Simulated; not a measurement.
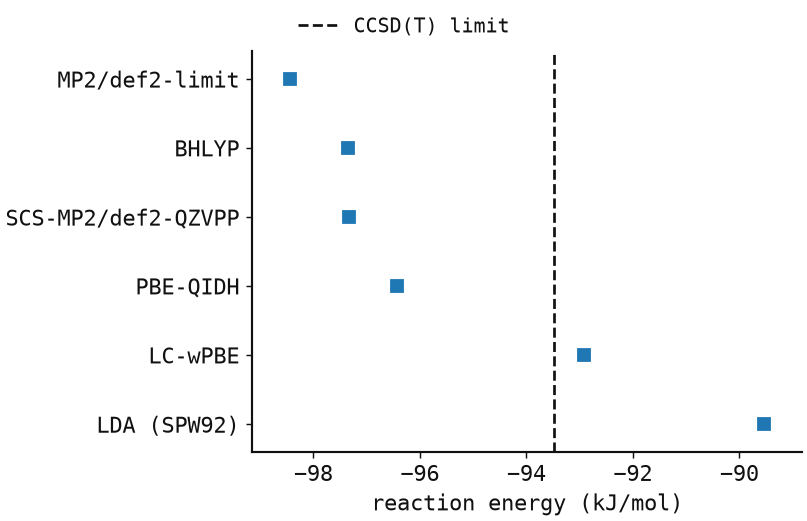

Electronic reaction energy of C₂H₈BN (CBNC) + HCl (Cl) → CH₅BClN (CNBCl) + CH₄ (C) (SMILES in brackets) at several levels (functionals in def2-TZVPP unless a basis is named), isolated molecules at PBE0-D4 triple-zeta geometries, minima by their frequencies, no zero-point or thermal terms. The line is frozen-core CCSD(T) at the basis limit (MP2 extrapolated from triple and quadruple zeta, plus CCSD(T) less MP2 in a smaller set). PBE-QIDH holds a correlation term that converges slowly with the basis, so part of the distance to the limit is basis error. No dispersion term is added to PBE-QIDH. The distance of SCS-MP2/def2-QZVPP to the limit includes basis error.

### Which level comes closest to the line (CCSD(T) limit), and which misses most?

Closest LC-wPBE (−92.9 kJ/mol), against −93.5 kJ/mol; farthest MP2/def2-limit (−98.4 kJ/mol).

### Give the values.

```
             level  kJ/mol  less CCSD(T) limit
    MP2/def2-limit   −98.4                −5.0
             BHLYP   −97.4                −3.9
SCS-MP2/def2-QZVPP   −97.3                −3.9
          PBE-QIDH   −96.4                −3.0
           LC-wPBE   −92.9                 0.6
       LDA (SPW92)   −89.5                 3.9
     CCSD(T) limit   −93.5                 0.0
```

Known limits of this run: one conformer of each flexible molecule.
